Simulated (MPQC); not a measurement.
**SVWN5/cc-pVDZ run of BBrCl2 (bromodichloroborane)**

Aim: the vertical singlet–triplet gap of BBrCl2 (bromodichloroborane) at SVWN5/cc-pVDZ, from 2 runs. 

The results are computed with MPQC 2.3.1.

19 further runs of the same task are left out: 7 that didn't finish, 12 set aside as unsound or not needed.

### 1 Starting point

BBrCl2: 4 atoms, total charge 0, spin state singlet. As SMILES, `ClB(Cl)Br`. The coordinates come from a PBE0-D4/def2-TZVP relaxation.

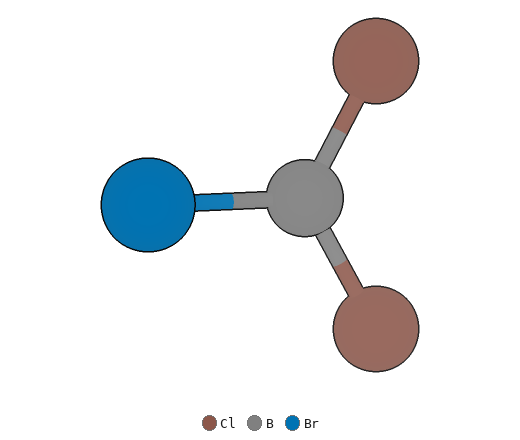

The structure, seen from a chosen angle (chlorine brown, boron grey, bromine blue).

### 2 The energy at SVWN5/cc-pVDZ

Input file mol.in:

```
% emacs should use -*- KeyVal -*- mode
molecule<Molecule>: (
  symmetry = c1
  unit = angstrom
  { atoms geometry } = {
    Cl [ 0.582100       0.666000       1.510800 ]
    B  [ 0.037200      -0.038100       0.022100 ]
    Cl [ 0.444300      -1.679200      -0.365600 ]
    Br [ -1.008100       0.991100      -1.187600 ]
  }
)
basis<GaussianBasisSet>: (
  name = "cc-pVDZ"
  molecule = $:molecule
  basisdir = "."
  puream = yes
)
mpqc: (
  checkpoint = no
  savestate = no
  restart = no
  do_energy = yes
  do_gradient = no
  optimize = no
  mole<CLKS>: (
    molecule = $:molecule
    basis = $:basis
    total_charge = 0
    memory = 1000000000
    print_evals = yes
    maxiter = 120
    value_accuracy = 1e-08
    functional<StdDenFunctional>: ( name = "SVWN5" )
    integrator<RadialAngularIntegrator>: ( grid = xfine )
    guess_wavefunction<CLHF>: (
      molecule = $:molecule
      total_charge = 0
      memory = 1000000000
      value_accuracy = 1e-3
      basis<GaussianBasisSet>: (
        name = "STO-3G"
        molecule = $:molecule
      )
    )
  )
)
```

The basis set cc-pVDZ is read from a file made from the Basis Set Exchange's data (not shown).

Run with:

```
$ mpqc mol.in > mol.out
```

Log:

```text
MPQC: Massively Parallel Quantum Chemistry
[...]
      CLSCF::init: total charge = 0
[...]
      nbasis = 41
[...]
      iter     1 energy = -3477.3167669394 delta = 4.48361e-01
[...]
  WARNING: BeckeIntegrationWeight usually uses the atomic maximum
           probability radius, however this is not available for
[...]
  Integrated electron density error = 0.001092136614
  iter     1 energy = -3511.6098358136 delta = 2.42504e-01
[...]
  Integrated electron density error = -0.000000345295
  iter    17 energy = -3512.7226028192 delta = 2.09461e-08
  Integrated electron density error = -0.000000345294
  iter    18 energy = -3512.7226028192 delta = 1.06254e-08
  Integrated electron density error = -0.000000345293
  iter    19 energy = -3512.7226028192 delta = 1.07790e-08
  Integrated electron density error = -0.000000345294
  iter    20 energy = -3512.7226028192 delta = 1.04119e-08
[...]
  LUMO is    38   A =  -0.099401
  total scf energy = -3512.7226028192
Value of the MolecularEnergy: -3512.7226028192
[...]
        symmetry = c1
[...]
```

Run time: 2.5 min. Hardware: 1 thread of Arm Neoverse V1, shared host; peak memory 0.42 GiB.

### 3 The triplet at the same level

Input file input.in:

```
% emacs should use -*- KeyVal -*- mode
molecule<Molecule>: (
   symmetry = c1
   unit = angstrom
   { atoms geometry } = {
      Cl [ 0.582100 0.666000 1.510800 ]
      B  [ 0.037200 -0.038100 0.022100 ]
      Cl [ 0.444300 -1.679200 -0.365600 ]
      Br [ -1.008100 0.991100 -1.187600 ]
   }
)
basis<GaussianBasisSet>: (
   name = "cc-pVDZ"
   molecule = $:molecule
   basisdir = "."
   puream = yes
)
mpqc: (
   checkpoint = no
   savestate = no
   restart = no
   do_energy = yes
   do_gradient = no
   optimize = no
   mole<UKS>: (
      molecule = $:molecule
      basis = $:basis
      total_charge = 0
      multiplicity = 3
      memory = 1000000000
      print_evals = yes
      maxiter = 120
      value_accuracy = 1e-08
      functional<StdDenFunctional>: ( name = "SVWN5" )
      integrator<RadialAngularIntegrator>: ( grid = xfine )
      guess_wavefunction<UHF>: (
         molecule = $:molecule
         total_charge = 0
         multiplicity = 3
         memory = 1000000000
         value_accuracy = 1e-3
         basis<GaussianBasisSet>: (
            name = "STO-3G"
            molecule = $:molecule
         )
      )
   )
)
```

The basis set cc-pVDZ is read from a file made from the Basis Set Exchange's data (not shown).

Run with:

```
$ mpqc input.in > input.out
```

Log:

```text
MPQC: Massively Parallel Quantum Chemistry
[...]
      USCF::init: total charge = 0
[...]
      iter     1 energy = -3476.2100260613 delta = 4.46798e-01
[...]
  WARNING: BeckeIntegrationWeight usually uses the atomic maximum
           probability radius, however this is not available for
[...]
  Integrated electron density error = 0.001105469858
  iter     1 energy = -3511.3659454633 delta = 2.41620e-01
[...]
  Integrated electron density error = -0.000000354356
  iter    46 energy = -3512.5406949505 delta = 1.39529e-08
  Integrated electron density error = -0.000000354355
  iter    47 energy = -3512.5406949505 delta = 2.56085e-08
  Integrated electron density error = -0.000000354355
  iter    48 energy = -3512.5406949505 delta = 1.17218e-08
  Integrated electron density error = -0.000000354353
  iter    49 energy = -3512.5406949505 delta = 1.37899e-08
[...]
  <S^2>      = 2.001866
  total scf energy = -3512.5406949505
Value of the MolecularEnergy: -3512.5406949505
[...]
        symmetry = c1
[...]
        nbasis = 77
[...]
      nalpha = 38
      nbeta = 36
[...]
```

It took 5.9 min on 1 thread of Arm Neoverse V1, shared host; peak memory 0.51 GiB.

### 4 Outcome

At SVWN5/cc-pVDZ:

| quantity | value |
| --- | --- |
| singlet: total energy | -3512.72260 Eh |
| singlet: HOMO energy | -7.30 eV |
| singlet: LUMO energy | -2.70 eV |
| singlet: HOMO–LUMO gap | 4.59 eV |
| triplet: total energy | -3512.54069 Eh |
| triplet: ⟨S²⟩ | 2.002 |
| vertical energy of the triplet above the singlet | 4.950 eV |

**Reading.** At this shape the triplet lies 4.95 eV (478 kJ/mol) above the singlet.
